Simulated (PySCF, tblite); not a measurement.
# C6H9FGeSe: geometry, infrared bands and NMR shifts

Aim: predict the infrared bands and NMR shifts of C6H9FGeSe (`C=[CH][Ge@@H]1[CH2]C=C[Se][C@H]1F`).

Programs: tblite 0.8.0 and PySCF 2.14.0, with density-fitted response routines of our own. Each step states its level of theory. These are calculated values for one molecule in the gas phase, unless marked as measured. Atoms are numbered from 0 throughout.

## (1) The molecule as given

18 atoms, charge 0, multiplicity 1; geometry from: force field or distance geometry start.

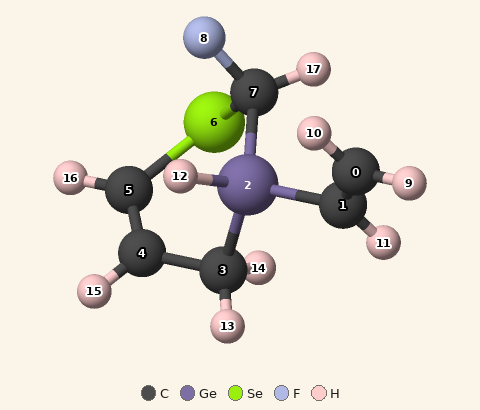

As it starts; carbon dark grey, germanium purple, selenium green, fluorine light blue, hydrogen pink, atoms numbered.

## (2) Relaxing the molecule with GFN2-xTB

The job: settings as JSON, then the geometry in Å.

```
{"job": {"kind": "relax", "xc": "GFN2-xTB", "basis": "xTB"}, "charge": 0, "multiplicity": 1}
C     -3.268400     0.066600    -0.181200
C     -2.110600     0.085500    -0.831400
Ge    -0.422400     0.109900     0.149700
C      0.990700     0.917700    -0.923400
C      2.149900     1.088200     0.044200
C      2.726500     0.005200     0.591000
Se     2.039400    -1.743700     0.133800
C      0.160500    -1.669200     0.639000
F      0.096500    -1.791100     2.023100
H     -4.196400     0.050200    -0.748200
H     -3.321200     0.076400     0.902400
H     -2.030100     0.069700    -1.903700
H     -0.592300     0.961700     1.434500
H      0.702700     1.851700    -1.388500
H      1.383700     0.196800    -1.677200
H      2.531300     2.075400     0.300100
H      3.566900     0.129000     1.282200
H     -0.415400    -2.473700     0.141900
```

On the command line:

```bash
$ OMP_NUM_THREADS=1 python probes_run.py task.json out
```

One launch serves the whole session: the jobs run in the order shown.

Log:

```text
step      E/eV     max force
  0    -738.92837    1.892
  1    -739.05879    0.990
  2    -739.14544    0.603
  3    -739.18153    0.505
  4    -739.22365    0.489
  5    -739.25118    0.400
  6    -739.26756    0.318
  7    -739.28596    0.343
  8    -739.30037    0.271
  9    -739.30878    0.192
 10    -739.31460    0.180
 11    -739.31939    0.158
 12    -739.32348    0.187
 13    -739.32678    0.185
 14    -739.32974    0.163
 15    -739.33251    0.173
 16    -739.33466    0.119
 17    -739.33600    0.084
 18    -739.33690    0.078
 19    -739.33780    0.104
 20    -739.33882    0.122
 21    -739.33989    0.102
 22    -739.34093    0.105
 23    -739.34196    0.127
 24    -739.34303    0.118
 25    -739.34408    0.092
 26    -739.34492    0.071
 27    -739.34550    0.060
 28    -739.34597    0.064
 29    -739.34653    0.070
 30    -739.34723    0.100
 31    -739.34796    0.096
 32    -739.34861    0.061
 33    -739.34924    0.063
 34    -739.35008    0.078
 35    -739.35140    0.139
 36    -739.35332    0.173
 37    -739.35545    0.143
 38    -739.35729    0.081
 39    -739.35891    0.094
 40    -739.36065    0.124
 41    -739.36263    0.156
 42    -739.36439    0.119
 43    -739.36565    0.091
 44    -739.36663    0.089
 45    -739.36763    0.087
 46    -739.36862    0.097
 47    -739.36941    0.076
 48    -739.36982    0.071
 49    -739.37030    0.059
 50    -739.37075    0.056
 51    -739.37200    0.096
 52    -739.37285    0.103
 53    -739.37411    0.087
 54    -739.37494    0.073
 55    -739.37560    0.072
 56    -739.37617    0.062
 57    -739.37693    0.106
 58    -739.37776    0.113
 59    -739.37846    0.079
 60    -739.37899    0.069
 61    -739.37945    0.056
 62    -739.38004    0.076
 63    -739.38061    0.064
 64    -739.38107    0.051
 65    -739.38145    0.052
 66    -739.38185    0.069
 67    -739.38231    0.083
 68    -739.38279    0.065
 69    -739.38323    0.045
 70    -739.38360    0.052
 71    -739.38395    0.051
 72    -739.38439    0.052
 73    -739.38491    0.063
 74    -739.38545    0.060
 75    -739.38592    0.046
 76    -739.38626    0.044
 77    -739.38653    0.040
 78    -739.38677    0.038
 79    -739.38699    0.032
 80    -739.38720    0.033
 81    -739.38739    0.036
 82    -739.38761    0.042
 83    -739.38788    0.039
 84    -739.38812    0.034
 85    -739.38831    0.030
 86    -739.38848    0.029
 87    -739.38864    0.028
 88    -739.38881    0.027
 89    -739.38895    0.024
 90    -739.38907    0.024
 91    -739.38918    0.021
 92    -739.38930    0.023
 93    -739.38942    0.022
 94    -739.38954    0.024
 95    -739.38967    0.032
 96    -739.38981    0.034
 97    -739.38996    0.028
 98    -739.39010    0.027
 99    -739.39021    0.025
100    -739.39030    0.019
101    -739.39036    0.014
102    -739.39040    0.013
103    -739.39043    0.013
104    -739.39046    0.013
105    -739.39050    0.016
106    -739.39053    0.013
107    -739.39054    0.009
```

Along the way: (not every step is listed)

```
step  energy from step 0 (eV)  largest force (eV/Å)
   0                   0.0000                1.8915
   1                  -0.1304                0.9896
   2                  -0.2171                0.6029
   3                  -0.2532                0.5048
   4                  -0.2953                0.4892
   5                  -0.3228                0.3998
   6                  -0.3392                0.3177
   7                  -0.3576                0.3433
   8                  -0.3720                0.2715
  17                  -0.4076                0.0835
  26                  -0.4166                0.0711
  35                  -0.4230                0.1394
  44                  -0.4383                0.0895
  53                  -0.4457                0.0872
  62                  -0.4517                0.0765
  71                  -0.4556                0.0511
  80                  -0.4588                0.0333
  89                  -0.4606                0.0236
  98                  -0.4617                0.0271
 102                  -0.4620                0.0131
 103                  -0.4621                0.0127
 104                  -0.4621                0.0125
 105                  -0.4621                0.0157
 106                  -0.4622                0.0128
 107                  -0.4622                0.0090
```

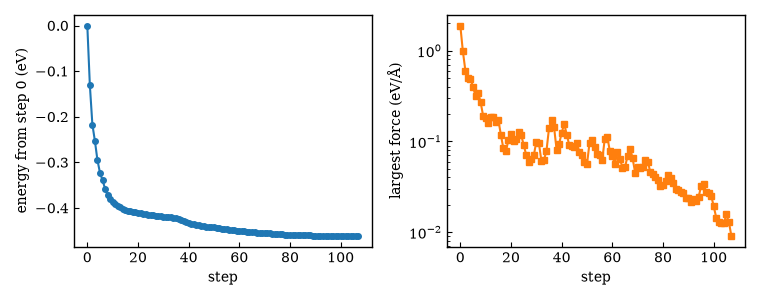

Energy and force, step by step.

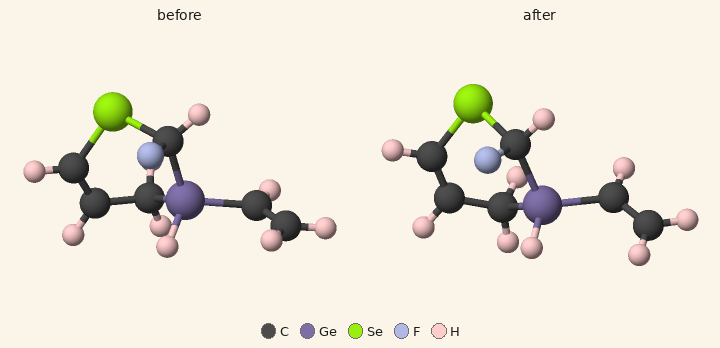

The geometry before (left) and after (right).

Distances of close pairs at the start and the end, largest changes first:

```
   bond  before (Å)  after (Å)  change (Å)
 Ge2–C7       1.935      2.011      +0.076
 Ge2–C3       1.950      2.003      +0.053
Ge2–H12       1.551      1.514      -0.037
  C3–C4       1.520      1.485      -0.035
 Se6–C7       1.947      1.976      +0.028
 C5–Se6       1.934      1.909      -0.025
 C3–H14       1.115      1.095      -0.020
  C4–C5       1.343      1.328      -0.015
```

The next job starts from the end point, and lists it.

## (3) Harmonic vibrations with GFN2-xTB

The job: settings as JSON, then the geometry in Å.

```
{"job": {"kind": "ir", "xc": "GFN2-xTB", "basis": "xTB"}, "charge": 0, "multiplicity": 1}
C     -3.358137     0.162038    -0.469445
C     -2.117985    -0.130184    -0.822733
Ge    -0.547003     0.187552     0.305403
C      0.923130     1.118343    -0.686512
C      2.213550     0.984156     0.036114
C      2.805054    -0.175586     0.299980
Se     2.032373    -1.871981    -0.111868
C      0.313372    -1.558355     0.809738
F      0.539332    -1.533354     2.167570
H     -4.203816    -0.038157    -1.109807
H     -3.579480     0.618527     0.482275
H     -1.929497    -0.583719    -1.788176
H     -0.914614     0.853226     1.614175
H      0.681319     2.161422    -0.878185
H      0.984917     0.594787    -1.645988
H      2.682218     1.896730     0.382624
H      3.762192    -0.235826     0.797272
H     -0.295682    -2.443301     0.605906
```

Log:

```text
mode    cm-1     km/mol
  1      32.7      0.30
  2      42.8      0.09
  3      87.3      1.38
  4     105.2      0.89
  5     140.1      2.15
  6     154.8      2.17
  7     218.7      0.20
  8     234.6      9.55
  9     280.5      3.17
 10     293.7      7.56
 11     381.0      0.04
 12     465.9      5.22
 13     480.7      5.83
 14     526.7     10.74
 15     550.2     51.67
 16     558.0     62.32
 17     581.5     64.51
 18     607.8     66.18
 19     645.3     54.64
 20     650.5     33.72
 21     740.0     23.53
 22     780.6     22.13
 23     861.5      3.95
 24     913.4     15.13
 25     968.8     93.72
 26     987.5     16.04
 27    1012.2     17.57
 28    1018.2     17.42
 29    1041.8      1.71
 30    1107.4      5.98
 31    1158.0     30.95
 32    1198.9     14.68
 33    1231.5     15.80
 34    1238.4      5.87
 35    1275.4     33.41
 36    1396.4      3.67
 37    1424.8      5.25
 38    1628.7     20.71
 39    1652.0      5.85
 40    1914.8    371.57
 41    2914.1     17.71
 42    2917.4     18.60
 43    3000.1     16.41
 44    3019.2     27.77
 45    3035.4     23.08
 46    3055.6     33.15
 47    3070.3     25.06
 48    3096.7     31.95
```

Which atoms move in the most intense modes:

```
cm⁻¹  km/mol                       atoms
 550    51.7           C1 41 %, Ge2 18 %
 558    62.3           C3 47 %, Ge2 11 %
 582    64.5                    H12 54 %
 608    66.2           C7 37 %, H12 26 %
 645    54.6  H12 47 %, C5 18 %, C7 11 %
 650    33.7  H12 31 %, C5 26 %, C7 23 %
 969    93.7            C7 55 %, F8 38 %
1915   371.6                    H12 98 %
```

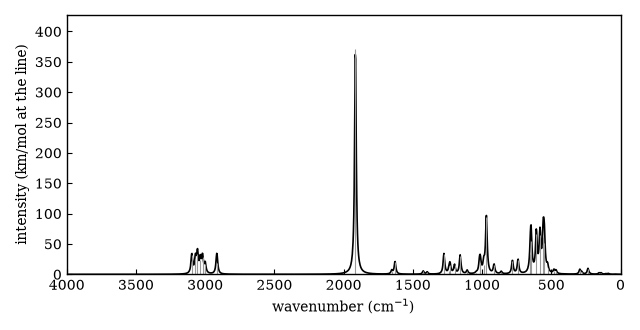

The infrared spectrum from these modes, unscaled. Lines are broadened to a width of 14 cm⁻¹ (Lorentzian).

## (4) Shielding tensors: PBE0/pcSseg-1

Same as in step 3 but for these lines:

```diff
@@ -1,2 +1,2 @@
-{"job": {"kind": "ir", "xc": "GFN2-xTB", "basis": "xTB"}, "charge": 0, "multiplicity": 1}
+{"job": {"kind": "nmr", "xc": "PBE0", "basis": "pcSseg-1"}, "charge": 0, "multiplicity": 1}
 C     -3.358137     0.162038    -0.469445
```

Level: GIAO PBE0/pcSseg-1 NMR shielding, non-relativistic, gas phase.

Log:

```text
coarse grid: 73376 points
cycle   1  E = -4810.8413431739  dE = -6.215e-01  |g| = 1.204e+00  |ddm| = 4.247e+00
cycle   2  E = -4810.7634040464  dE =  7.794e-02  |g| = 1.249e+00  |ddm| = 1.263e+00
cycle   3  E = -4810.9488594816  dE = -1.855e-01  |g| = 2.412e-01  |ddm| = 9.299e-01
cycle   4  E = -4810.9582985790  dE = -9.439e-03  |g| = 8.671e-02  |ddm| = 2.350e-01
cycle   5  E = -4810.9595876354  dE = -1.289e-03  |g| = 1.570e-02  |ddm| = 6.689e-02
cycle   6  E = -4810.9596306260  dE = -4.299e-05  |g| = 5.675e-03  |ddm| = 1.553e-02
cycle   7  E = -4810.9596381466  dE = -7.521e-06  |g| = 1.705e-03  |ddm| = 5.392e-03
final grid: 153312 points
cycle   8  E = -4810.9596522457  dE =  9.088e-07  |g| = 2.639e-03  |ddm| = 4.589e-03
cycle   9  E = -4810.9596487189  dE =  3.527e-06  |g| = 4.550e-03  |ddm| = 5.532e-03
cycle  10  E = -4810.9596538538  dE = -5.135e-06  |g| = 3.047e-04  |ddm| = 3.617e-03
cycle  11  E = -4810.9596538689  dE = -1.502e-08  |g| = 5.387e-05  |ddm| = 2.184e-04
cycle  12  E = -4810.9596538693  dE = -4.820e-10  |g| = 1.024e-05  |ddm| = 4.379e-05
converged SCF energy = -4810.9596538693

GIAO shielding tensors (ppm)
atom      isotropic    diamagn.    paramagn.     s11        s22        s33       span
  0 C       43.548     253.069    -209.520    -82.660     51.029    162.277    244.937
  1 C       45.785     259.873    -214.088    -69.585     34.708    172.233    241.819
  2 Ge    1377.563    2754.466   -1376.903   1334.669   1383.924   1414.095     79.426
  3 C      167.466     250.979     -83.513    149.442    174.964    177.991     28.550
  4 C       43.716     252.428    -208.711    -75.393     44.420    162.122    237.515
  5 C       54.279     253.249    -198.971    -52.277     68.974    146.139    198.417
  6 Se    1413.950    2998.654   -1584.703    832.631   1444.394   1964.826   1132.196
  7 C       85.873     246.378    -160.506     30.508     72.915    154.194    123.686
  8 F      375.138     475.361    -100.224    301.354    390.304    433.754    132.400
  9 H       25.089      27.389      -2.300     21.467     24.204     29.597      8.130
 10 H       25.385      30.995      -5.610     20.888     24.093     31.175     10.287
 11 H       25.155      31.898      -6.743     22.195     23.447     29.824      7.628
 12 H       27.054      29.871      -2.817     20.942     21.961     38.259     17.317
 13 H       29.527      30.509      -0.982     24.636     27.197     36.749     12.113
 14 H       29.682      30.219      -0.538     25.405     27.080     36.561     11.156
 15 H       24.663      28.566      -3.903     21.768     25.576     26.644      4.876
 16 H       25.017      29.415      -4.398     20.399     25.804     28.849      8.450
 17 H       25.445      30.384      -4.940     23.835     24.841     27.657      3.822
```

It took 2.4 min on 1 thread of Arm Neoverse N1, shared host; peak memory 1.1 GiB.

The references, computed at this level on geometries of the same kind, shield at (ppm): 1H TMS 31.72, 13C TMS 186.9, 19F CFCl3 170.9, 77Se Me2Se 1758, 73Ge GeMe4 1331. Their shielding less the atom's gives the shift. The references are single molecules in the gas phase, so shifts against H2O, NH3, PH3, H3PO4 or CFCl3 are not on the usual liquid scales and can be off by tens of ppm.

```
atoms                                                  environment  σ (ppm)  δ (ppm)
   C0                                         terminal =CH2 carbon     43.5    143.4
   C4                                                    alkene CH     43.7    143.2
   C1                                                    alkene CH     45.8    141.1
   C5                                                    alkene CH     54.3    132.6
   C7                             sp3 CH bonded to F and Ge and Se     85.9    101.1
   C3                                 allylic sp3 CH2 bonded to Ge    167.5     19.5
  H15                                     hydrogen on an alkene CH    24.66     7.05
  H16                                     hydrogen on an alkene CH    25.02     6.70
   H9                           hydrogen on a terminal =CH2 carbon    25.09     6.63
  H11                                     hydrogen on an alkene CH    25.16     6.56
  H10                           hydrogen on a terminal =CH2 carbon    25.39     6.33
  H17              hydrogen on an sp3 CH bonded to F and Ge and Se    25.44     6.27
  H12  hydrogen on a germanium bonded to 3 C, in a 6-membered ring    27.05     4.66
  H13                  hydrogen on an allylic sp3 CH2 bonded to Ge    29.53     2.19
  H14                  hydrogen on an allylic sp3 CH2 bonded to Ge    29.68     2.04
  Ge2             germanium bonded to 3 C, H, in a 6-membered ring     1378      -47
  Se6                 selenium bonded to 2 C, in a 6-membered ring     1414      344
   F8                                    fluorine on an sp3 carbon    375.1   -204.2
```

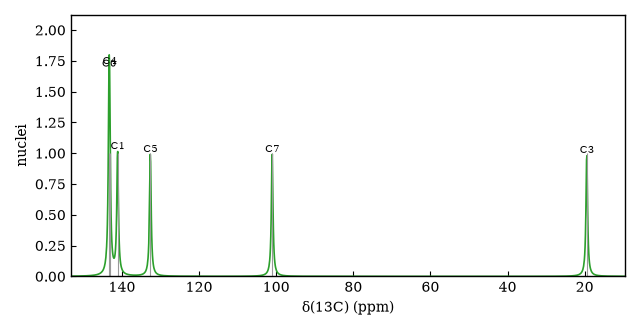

13C lines at the computed shifts, without couplings. Lines are broadened to a width of 0.50 ppm (Lorentzian).

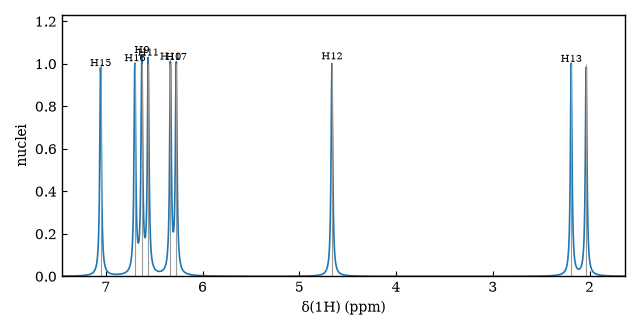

1H lines at the computed shifts, without couplings. Lines are broadened to a width of 0.02 ppm (Lorentzian).

The run also stored atomic charges by several schemes (e):

```
atoms  Mulliken    IAO  Hirshfeld  ESP fit
   C0     -0.12  -0.28      -0.09    -0.26
   C1     -0.52  -0.39      -0.13    -0.39
  Ge2      0.75   0.77       0.36     0.44
   C3     -0.43  -0.51      -0.15    -0.19
   C4     -0.11  -0.13      -0.05    -0.28
   C5     -0.20  -0.32      -0.10    -0.03
  Se6     -0.03   0.16       0.04    -0.10
   C7     -0.11  -0.18      -0.05    -0.22
   F8     -0.31  -0.31      -0.12    -0.17
```

ESP fit charges:

C0 -0.26; C1 -0.39; Ge2 0.44; C3 -0.19; C4 -0.28; C5 -0.03; Se6 -0.10; C7 -0.22; F8 -0.17; H9 0.16; H10 0.15; H11 0.19; H12 -0.04; H13 0.11; H14 0.08; H15 0.16; H16 0.12; H17 0.24

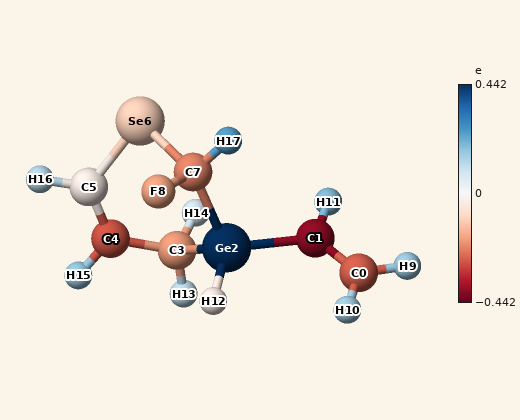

ESP fit charges, as colours on the atoms.

Mayer bond orders: C0–C1 1.96, C1–Ge2 0.89, Ge2–C3 0.93, C3–C4 1.05, C4–C5 1.84, C5–Se6 1.05, Se6–C7 1.00, C7–F8 0.83, C7–Ge2 0.79.

Ring of atoms Ge2, C3, C4, C5, Se6, C7: NICS(0) -2.6, NICS(1) -3.3, NICS(1)zz 1.6 ppm (means of both faces).

The two faces differ (NICS(1)zz 4.8 and -1.5 ppm).

The fields below are evaluated on a grid from the run's orbitals.

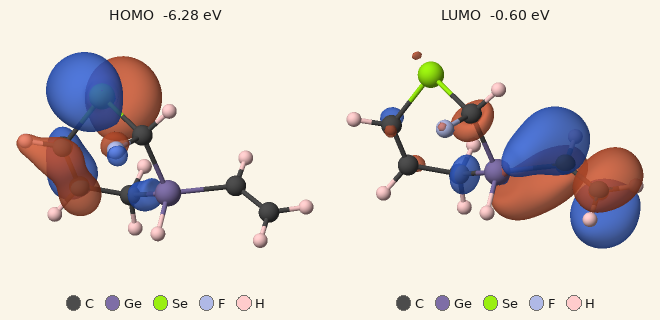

PBE0/pcSseg-1 orbitals near the gap, drawn at the value that encloses 70 % of each; the two colours are the two signs.

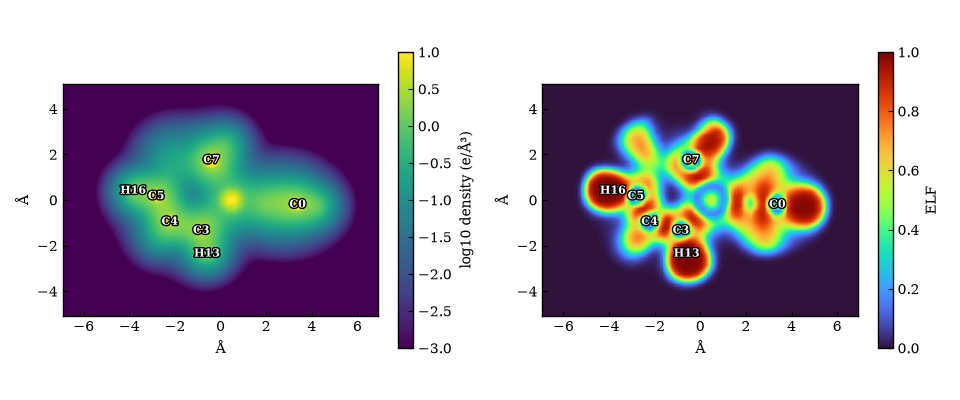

Density (left) and ELF (right) in a plane through or near 7 of the atoms.

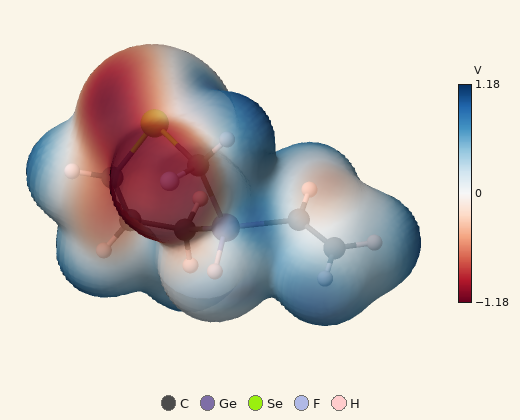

Electrostatic potential on the surface of density 0.002 e/bohr³; red is low, blue high. It runs from -1.18 V near F8 to 0.98 V near H17.

## (5) Summary of results

```
                                 quantity                                                     value
strongest single infrared mode (GFN2-xTB)                                     1915 cm⁻¹, 372 km/mol
             zero-point energy (GFN2-xTB)                                             78.2 kcal/mol
   13C shifts against TMS (PBE0/pcSseg-1)               143.4, 143.2, 141.1, 132.6, 101.1, 19.5 ppm
    1H shifts against TMS (PBE0/pcSseg-1)  7.05, 6.70, 6.63, 6.56, 6.33, 6.27, 4.66, 2.19, 2.04 ppm
73Ge shifts against GeMe4 (PBE0/pcSseg-1)                                                   -47 ppm
77Se shifts against Me2Se (PBE0/pcSseg-1)                                                   344 ppm
 19F shifts against CFCl3 (PBE0/pcSseg-1)                                                -204.2 ppm
    surface potential, least and greatest                                        -1.18 V and 0.98 V
```

What this shows: Relaxing lowered the energy by 0.462 eV in 107 steps; the close pair that moved most is Ge2–C7, from 1.935 to 2.011 Å. All 48 modes are real, so the xTB geometry is a minimum. The strongest single mode, at 1915 cm⁻¹, moves mainly H12. Unscaled tight-binding wavenumbers are off by several per cent, some by more. Its intensities can rank the bands wrongly. C0 (terminal =CH2 carbon) lies farthest downfield among carbon, at 143.4 ppm; as expected for a trigonal carbon in a double bond. At PBE0/pcSseg-1: The widest tensor belongs to Se6: span 1132 ppm, with a paramagnetic part of -1585 ppm. At PBE0/pcSseg-1, counted by nearest atom on the grid, the HOMO lies on Se6 61 %; C4 11 %, the LUMO on C0, C1 about 27 % each; H9, H10 about 8 % each. Spin-orbit coupling is left out, which matters for shieldings and couplings at and beside the heavy atoms.
